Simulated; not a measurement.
Geometry relaxation of AlH3

System: AlH3 (Pm-3m, 4 atoms in the cell).
Method: DFT PBE, scalar-relativistic, plane waves, PAW, no spin polarisation.

The structure was made by swapping elements on the sites of another compound; it need not be a known phase. It belongs to a series of runs on one base structure; here: Cu3Au (L1_2) type (Pm-3m, No. 221).

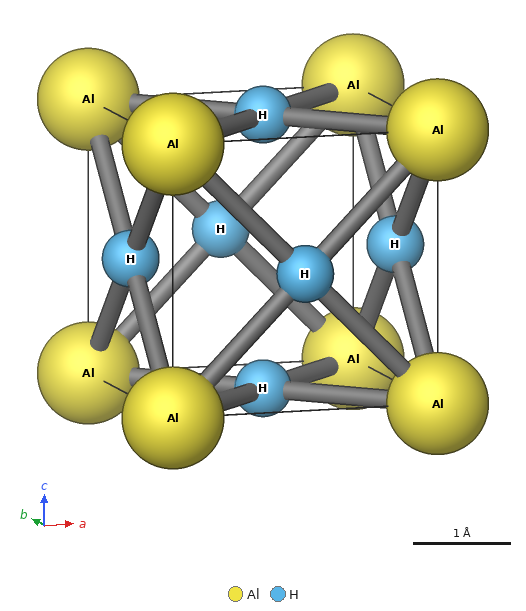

**Figure 1.** The starting structure (ball-and-stick view of the cell of the calculation, seen slightly off an axis).

### Input file
```yaml
crystal:
  lattice:
    - [2.8780068561, 0.0, 0.0]
    - [0.0, 2.8780068561, 0.0]
    - [0.0, 0.0, 2.8780068561]
  atoms:
    - { symbol: Al, position: [0.0, 0.0, 0.0] }
    - { symbol: H, position: [0.0, 0.5, 0.5] }
    - { symbol: H, position: [0.5, 0.0, 0.5] }
    - { symbol: H, position: [0.5, 0.5, 0.0] }
basis:
  ecutwfc: 420
kpoints:
  mp_grid: { grid: [16, 16, 16] }
hamiltonian:
  xc: pbe
scf:
  occupations: { method: gaussian, width: 0.1 }
output:
  forces: true
  stress: true
  eigenvalues: true
relax:
  adjacent_minimum: "off"
  f_tol: 0.01
  max_steps: 80
  cell: { stress_tol: 0.05 }
```

Command:
```bash
dft run input.yaml --threads 1 --pin off --max-ram 2560MiB --backend cpu --events-out ev --progress --plain --runs-dir out
```

### Output
```
Engine: dft, x86_64-unknown-linux-gnu
Pseudopotentials: kind: paw
Pseudopotential: Al, paw, valence charge 3, recommended cutoff 420 eV (normal), Al.paw
Pseudopotential: H, paw, valence charge 1, recommended cutoff 420 eV (normal), H.paw
Functional definition: PBE
  parameter kappa = 0.804
  parameter beta = 0.06672455060314922
  exchange = pbe_x(kappa = kappa, mu = beta*pi^2/3)
  correlation = pbe_c(beta = beta)
Crystal: 4 atoms, lattice volume = 23.838 Å³
Basis set: ecut = 420 eV, 461 PW (Γ), exchange–correlation on 40×40×40 points (8 copies of the dense FFT grid, shifted against one another)
Bands: 7, of which v1, the nominal top of the filled ones, is band 3 counted from 1 (2 counted from 0)
Symmetry: 48 space group operations
Space group: Pm-3m (ITA 221), of the structure as read, at distance tolerance 2.9e-5 Å
k-points: 165 of 4096
Non-local potential: Al, projectors of the file, l = 0: 2, l = 1: 2, l = 2: 1
Non-local potential: H, projectors of the file, l = 0: 2, l = 1: 1
PAW form: soft (Blöchl's): semilocal exchange-correlation on the pseudo side does not see the compensation charge
PAW one-centre angular grid: Al, 110 points (default); XC on 64 Gauss nodes
PAW one-centre angular grid: H, 110 points (default); XC on 64 Gauss nodes
Initial density: superposition of atomic densities (neutral atoms: chi_scale 0, normalization atom), corrected by the library's trained network
Initial wavefunctions: pseudopotential atomic-orbital guess
Functional: x = pbe(κ = 0.804, μ = 0.2195149727645171), c = pbe(β = 0.06672455060314922)
SCF iter   1: F=—  HF=-583.178551 eV  |F-HF|=—  |Δ(HF+E_count)|=         —  Δρ=4.74e-3  dr2=7.04e-3  ethr=1.77e-3  ⟨swp⟩=4.9  Hψ=8601  notcnv=0
preconditioner: auto → none  [metal: Δε(μ)=0.003 eV  Ē_g=11.884 eV  σ=0.100 eV  W_gap=0.02  n_scr=0 (ndim 8)  ℏωp=18.6 eV  f_vac=0.000  D(μ)=0.75/eV (n_scr^D=6)]
SCF iter   2: F=—  HF=-583.177268 eV  |F-HF|=—  |Δ(HF+E_count)|=   1.28e-3  Δρ=1.20e-3  dr2=3.84e-4  ethr=1.17e-4  ⟨swp⟩=1.0  Hψ=2480  notcnv=0
SCF iter   3: F=—  HF=-583.177617 eV  |F-HF|=—  |Δ(HF+E_count)|=   3.49e-4  Δρ=4.83e-4  dr2=4.01e-5  ethr=6.39e-6  ⟨swp⟩=2.0  Hψ=1629  notcnv=0
SCF iter   4: F=—  HF=-583.177784 eV  |F-HF|=—  |Δ(HF+E_count)|=   1.67e-4  Δρ=2.50e-5  dr2=8.11e-8  ethr=1.67e-9  ⟨swp⟩=4.5  Hψ=6865  notcnv=0
iter 5 did not close the SCF: its close was put off for the readings that it lacked (scf_convergence_deferred on its scf_iter line)
SCF iter   5: F=-583.177784 eV  HF=-583.177784 eV  |F-HF|=4.52e-10  |Δ(HF+E_count)|=   1.71e-7  Δρ=1.42e-6  dr2=2.85e-10  ethr=1.35e-9  ⟨swp⟩=2.2  Hψ=1609  notcnv=0
SCF iter   6: F=-583.177784 eV  HF=-583.177784 eV  |F-HF|=4.55e-13  |Δ(HF+E_count)|=  5.57e-10  Δρ=8.43e-8  dr2=1.35e-12  ethr=4.74e-12  ⟨swp⟩=1.1  Hψ=3351  notcnv=0
SCF 1 converged in 6 iterations: F = -583.177784 eV  dr2 = 1.35e-12
  greatest PAW one-centre occupation: 0.383 electrons in one spin orbital (limit 2), on the Al atom at site 0 (counted from 0), in its partial waves of l = 0
relax step   1: F+E_penalty+E_count = -583.17778396 eV  Δ(F+E_penalty+E_count) = +0.000e0 eV  max|allowed force component| = 5.619e-31 eV/Å  Δτ_max = 0.0000 Å  P = -0.468 GPa  Ω = 23.838 Å³  (6 SCF iters, dr2 threshold 1.00e-7 eV, accepted)
Crystal: 4 atoms, lattice volume = 23.718 Å³
Initial density: handed on by an earlier stage of this run
Initial wavefunctions: those handed on with the density
iter 1 solved again at ethr=7.88e-7 eV; its pass at ethr=3.10e-3 eV (dr2=4.73e-5 eV) is discarded
SCF iter   1: F=—  HF=-583.178050 eV  |F-HF|=—  |Δ(HF+E_count)|=         —  Δρ=5.29e-4  dr2=4.84e-5  ethr=7.88e-7  ⟨swp⟩=1.0  Hψ=9268  notcnv=0
preconditioner: auto → none  [metal: Δε(μ)=0.008 eV  Ē_g=11.906 eV  σ=0.100 eV  W_gap=0.05  n_scr=0 (ndim 8)  ℏωp=18.7 eV  f_vac=0.000  D(μ)=0.76/eV (n_scr^D=6)]
SCF iter   2: F=—  HF=-583.178133 eV  |F-HF|=—  |Δ(HF+E_count)|=   8.23e-5  Δρ=1.65e-4  dr2=4.35e-6  ethr=7.88e-7  ⟨swp⟩=1.0  Hψ=1163  notcnv=0
SCF iter   3: F=-583.178131 eV  HF=-583.178131 eV  |F-HF|=2.51e-8  |Δ(HF+E_count)|=   1.02e-6  Δρ=2.87e-5  dr2=1.57e-7  ethr=6.67e-9  ⟨swp⟩=5.0  Hψ=5803  notcnv=0
SCF 2 converged in 3 iterations: F = -583.178131 eV  dr2 = 1.57e-7
  greatest PAW one-centre occupation: 0.384 electrons in one spin orbital (limit 2), on the Al atom at site 0 (counted from 0), in its partial waves of l = 0
relax step   2: F+E_penalty+E_count = -583.17813147 eV  Δ(F+E_penalty+E_count) = -3.475e-4 eV  max|allowed force component| = 1.551e-31 eV/Å  Δτ_max = 0.0000 Å  P = +0.069 GPa  Ω = 23.718 Å³  energy of the carried Pulay correction = +1.966e-4 eV  (3 SCF iters, dr2 threshold 4.00e-7 eV, accepted)
Crystal: 4 atoms, lattice volume = 23.733 Å³
iter 1 solved again at ethr=8.42e-9 eV; its pass at ethr=3.10e-3 eV (dr2=5.05e-7 eV) is discarded
SCF iter   1: F=—  HF=-583.178014 eV  |F-HF|=—  |Δ(HF+E_count)|=         —  Δρ=4.90e-5  dr2=5.29e-7  ethr=8.42e-9  ⟨swp⟩=1.1  Hψ=9278  notcnv=0
preconditioner: auto → none  [metal: Δε(μ)=0.008 eV  Ē_g=11.899 eV  σ=0.100 eV  W_gap=0.05  n_scr=0 (ndim 8)  ℏωp=18.7 eV  f_vac=0.000  D(μ)=0.76/eV (n_scr^D=6)]
SCF iter   2: F=—  HF=-583.178110 eV  |F-HF|=—  |Δ(HF+E_count)|=   9.54e-5  Δρ=8.66e-6  dr2=1.24e-8  ethr=8.42e-9  ⟨swp⟩=2.3  Hψ=1649  notcnv=0
SCF iter   3: F=-583.178110 eV  HF=-583.178110 eV  |F-HF|=3.76e-11  |Δ(HF+E_count)|=   3.12e-9  Δρ=1.40e-6  dr2=1.57e-10  ethr=1.97e-10  ⟨swp⟩=3.6  Hψ=2812  notcnv=0
SCF 3 converged in 3 iterations: F = -583.178110 eV  dr2 = 1.57e-10
relax step   3: F+E_penalty+E_count = -583.17810970 eV  Δ(F+E_penalty+E_count) = +2.176e-5 eV  max|allowed force component| = 1.042e-30 eV/Å  Δτ_max = 0.0000 Å  P = +0.000 GPa  Ω = 23.733 Å³  energy of the carried Pulay correction = +1.715e-4 eV  (3 SCF iters, dr2 threshold 1.18e-8 eV, accepted)
Initial wavefunctions: pseudopotential atomic-orbital guess (no wavefunctions were taken with the density)
iter 1 solved again at ethr=6.41e-9 eV; its pass at ethr=3.10e-3 eV (dr2=3.85e-7 eV) is discarded
SCF iter   1: F=—  HF=-583.177856 eV  |F-HF|=—  |Δ(HF+E_count)|=         —  Δρ=1.55e-5  dr2=7.50e-9  ethr=6.41e-9  ⟨swp⟩=3.1  Hψ=12206  notcnv=0
SCF iter   2: F=—  HF=-583.177952 eV  |F-HF|=—  |Δ(HF+E_count)|=   9.56e-5  Δρ=7.47e-6  dr2=1.46e-9  ethr=1.25e-10  ⟨swp⟩=2.0  Hψ=1663  notcnv=0
SCF iter   3: F=—  HF=-583.177952 eV  |F-HF|=—  |Δ(HF+E_count)|=   7.88e-9  Δρ=2.28e-6  dr2=1.50e-10  ethr=2.43e-11  ⟨swp⟩=2.0  Hψ=1622  notcnv=0
SCF iter   4: F=-583.177952 eV  HF=-583.177952 eV  |F-HF|=1.36e-12  |Δ(HF+E_count)|=  7.53e-10  Δρ=1.72e-7  dr2=5.72e-12  ethr=1.00e-12  ⟨swp⟩=4.3  Hψ=3833  notcnv=0
SCF 4 converged in 4 iterations: F = -583.177952 eV  dr2 = 5.72e-12
relax step   4: F+E_penalty+E_count = -583.17795152 eV  Δ(F+E_penalty+E_count) = +1.582e-4 eV  max|allowed force component| = 2.204e-30 eV/Å  Δτ_max = 0.0000 Å  P = -0.006 GPa  Ω = 23.733 Å³  stress off target by 5.89e-3 GPa  SCF on the basis re-selected at this cell (its energy is not comparable with the rows above)  (4 SCF iters)
```

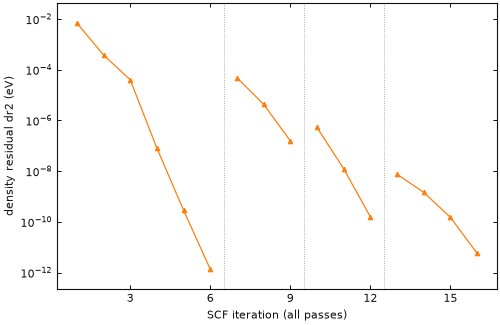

**Figure 2.** Convergence of the self-consistent field: density residual dr2 against the SCF iteration. The dotted lines part the SCF passes of the relaxation: geometry steps, rejected trials and re-solves on a re-selected basis. The passes take 6, 3, 3 and 4 iterations.

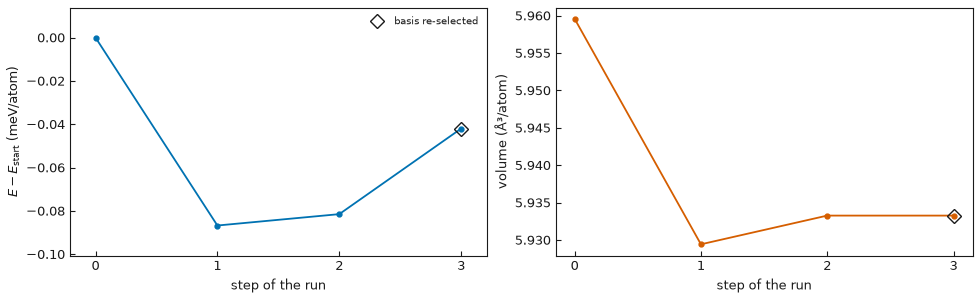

**Figure 3.** Progress of the relaxation, step by step (the first geometry is step 0 here and step 1 in the log). The atoms keep their places relative to the cell (all moves are under 0.005 Å). The volume changes by −0.4 %, with a = b = c 2.878 → 2.874 Å (−0.1 %). The space group stays Pm-3m (No. 221). The energy falls by 0.1 meV per atom in 2 geometry steps. All forces vanish by symmetry, so only the cell relaxes. The pressure goes from −0.47 to −0.01 GPa. A last SCF at the same geometry on a re-selected plane-wave basis shifts the energy by +0.0 meV per atom.

```
basis re-selected at this cell: Δ(F+E_penalty+E_count) = +1.582e-4 eV, ΔP = -0.006 GPa vs the last step (what re-selecting the basis moved, of the pressure what is left beyond the Pulay correction that the steps carried, after the strain that the cell walked since its last selection, with what the two solves' SCF thresholds leave and, on support functions, any second-order correction that the steps lacked; it is no measure of the basis error at this ecutwfc). This SCF's stress stands 5.89e-3 GPa from its target on what of the cell is left free (relax.cell.stress_tol is 5.00e-2 GPa) and its largest allowed force component is 2.20e-30 eV/Å (relax.f_tol is 1.00e-2 eV/Å): within both
SCF converged after 4 iterations
Free energy (F): -583.177952 eV
Harris-Foulkes:  -583.177952 eV  (|F-HF|=1.36e-12)
Internal energy: -583.174171 eV  (E = F + TS)
E sigma→0 (E₀):  -583.176061 eV
Entropy (-TS):   -0.003781 eV (-0.945 meV/atom)
Fermi energy:    6.722840 eV
--- Per-component energies (eV) ---
  E_band       = 6.976667
  E_kinetic    = 66.132850
  E_local      = -10.143390  (includes V_loc(G=0)·N_el)
  E_nonlocal   = 13.076363
  E_hartree    = 4.193840
  E_xc         = -67.771508
  E_vxc        = -65.460612  (∫ρ·V_xc dr)
  E_paw        = -468.331302  (= ΣΔE_a)
  E_vpaw       = -5.012987  (= ΣTr[D̂ρ^β])
  E_aug_tail   = -0.003240  (compensation charges beyond the density's cutoff)
  E_ewald      = -120.327784
  E_smearing   = -0.003781  (= −TS)
  E_closure    = -0.000000  (closes the sum)
  Σ components = -583.177952   (vs F -583.177952, Δ=0.00e0)
--- Forces (eV/Å), atoms counted from 1 ---
  atom   1  Al     0.00000000    -0.00000000     0.00000000
  atom   2  H      0.00000000     0.00000000     0.00000000
  atom   3  H      0.00000000     0.00000000     0.00000000
  atom   4  H     -0.00000000     0.00000000     0.00000000
  max |Σ_I F_I| component: 1.54e-30 eV/Å
--- Stress (GPa, compression-positive) ---
       -0.005888       0.000000       0.000000
        0.000000      -0.005888      -0.000000
        0.000000      -0.000000      -0.005888
  P = ⅓ Tr σ = -0.0059 GPa (-0.059 kbar)
--- Band table (eV; the first three rows and the last of 165) ---
  k-point 0: bands = ["-6.7857", "6.6609", "6.6609", "12.1761", "12.1761", "12.1761", "15.2024"]
  k-point 1: bands = ["-6.7177", "6.2384", "6.7171", "12.2350", "12.2373", "12.2373", "15.6980"]
  k-point 2: bands = ["-6.5140", "5.1962", "6.8836", "12.4060", "12.4207", "12.4207", "16.9323"]
  k-point 164: bands = ["3.3927", "3.3927", "3.3927", "7.0223", "7.0223", "7.0223", "10.3736"]
--- Relaxed structure (3 steps of the walk, 3 accepted, 1 SCFs on fresh bases) ---
  F+E_penalty+E_count = -583.17795152 eV   max|allowed force component| = 2.204e-30 eV/Å   (the final SCF, on the basis selected at the relaxed cell)
  cell:  # Å, volume = 23.7330 Å³
    - [2.8737644688841333, -3.851859888774472e-34, -6.419766481290786e-35]
    - [-3.851859888774472e-34, 2.8737644688841333, -2.407412430484045e-35]
    - [-6.419766481290786e-35, -2.407412430484045e-35, 2.8737644688841333]
  atoms:
    - { symbol: Al, position: [-1.0456074945546309e-36, 5.445872367448036e-37, 5.2280374727492815e-37] }
    - { symbol: H, position: [-1.0456074945512328e-36, 0.49999999999999994, 0.49999999999999994] }
    - { symbol: H, position: [0.49999999999999994, -8.495560893219133e-37, 0.49999999999999994] }
    - { symbol: H, position: [0.49999999999999994, 0.49999999999999994, -1.0456074945501503e-36] }
```

### Trajectory as extended XYZ (Å, eV, eV/Å), 4 frames, from step=1 to step=4
```
4
Lattice="2.8780 0.0000 0.0000 0.0000 2.8780 0.0000 0.0000 0.0000 2.8780" Properties=species:S:1:pos:R:3:forces:R:3 step=1 energy=-583.17778 pressure_GPa=-0.47
Al    0.0000    0.0000    0.0000    0.0000   0.0000   0.0000
H     0.0000    1.4390    1.4390    0.0000   0.0000   0.0000
H     1.4390    0.0000    1.4390    0.0000   0.0000   0.0000
H     1.4390    1.4390    0.0000    0.0000   0.0000   0.0000
4
Lattice="2.8731 0.0000 0.0000 0.0000 2.8731 0.0000 0.0000 0.0000 2.8731" Properties=species:S:1:pos:R:3:forces:R:3 step=2 energy=-583.17813 pressure_GPa=0.07
Al    0.0000    0.0000    0.0000    0.0000   0.0000   0.0000
H     0.0000    1.4366    1.4366    0.0000   0.0000   0.0000
H     1.4366    0.0000    1.4366    0.0000   0.0000   0.0000
H     1.4366    1.4366    0.0000    0.0000   0.0000   0.0000
4
Lattice="2.8738 0.0000 0.0000 0.0000 2.8738 0.0000 0.0000 0.0000 2.8738" Properties=species:S:1:pos:R:3:forces:R:3 step=3 energy=-583.17811 pressure_GPa=0.00
Al    0.0000    0.0000    0.0000    0.0000   0.0000   0.0000
H     0.0000    1.4369    1.4369    0.0000   0.0000   0.0000
H     1.4369    0.0000    1.4369    0.0000   0.0000   0.0000
H     1.4369    1.4369    0.0000    0.0000   0.0000   0.0000
4
Lattice="2.8738 0.0000 0.0000 0.0000 2.8738 0.0000 0.0000 0.0000 2.8738" Properties=species:S:1:pos:R:3:forces:R:3 step=4 energy=-583.17795 pressure_GPa=-0.01
Al    0.0000    0.0000    0.0000    0.0000   0.0000   0.0000
H     0.0000    1.4369    1.4369    0.0000   0.0000   0.0000
H     1.4369    0.0000    1.4369    0.0000   0.0000   0.0000
H     1.4369    1.4369    0.0000    0.0000   0.0000   0.0000
```

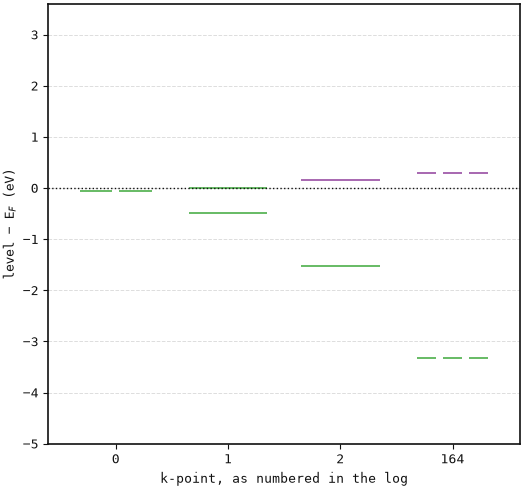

**Figure 4.** Kohn–Sham levels near the Fermi level (dotted) at the few k-points that the log prints; levels within 0.02 eV of each other stand side by side. The system is metallic on the full mesh.

### Summary

- outcome: converged
- space group (tolerance 0.01 Å): Pm-3m (221)
- electrons treated: 6
- free energy: −583.1780 eV
- Fermi energy: 6.723 eV
- gap on the k-point mesh: none (metallic)
- pressure: −0.01 GPa
- final volume: 23.73 Å³
- largest force (length of the vector) at the end: under 0.001 eV/Å
- final cell: a = 2.874 Å, b = 2.874 Å, c = 2.874 Å, α = 90.00°, β = 90.00°, γ = 90.00°
- hardware: 1 thread of Intel Xeon (Granite Rapids), 192 GiB of memory available, shared host
- wall time: 4.3 s
- peak memory: 0.37 GiB
